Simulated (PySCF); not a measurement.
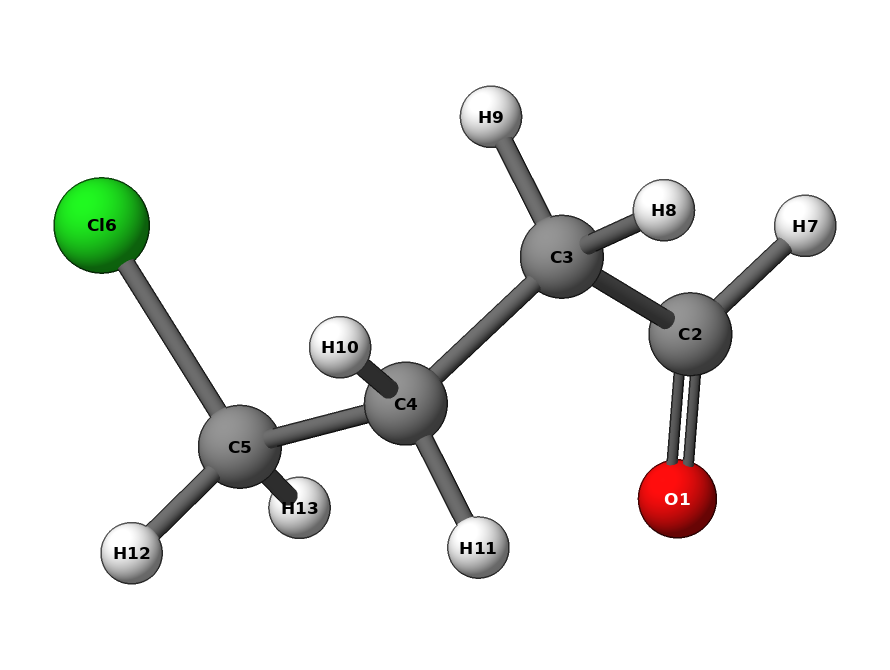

The questions are on isotropic NMR shieldings of the C atoms. The geometry was computed by an optimisation with PBE0-D3(BJ)/def2-SVP. No frequency run is at hand to confirm it as a minimum. Method: GIAO ωB97X-D/pcSseg-2 NMR shielding, non-relativistic, gas phase (PySCF 2.14.0).

Give the isotropic NMR shieldings of the C atoms atom by atom.

```tsv
atom	σ (ppm)
C2	−28.4
C3	141.4
C4	156.9
C5	134.8
```

Run time: the wB97X-D/pcSseg-2 NMR shielding run behind this (13 atoms in its input) took 48 s of wall time on one thread of Arm Neoverse V2, with a peak memory of 1.5 GiB. The host was shared, so the time is rough.
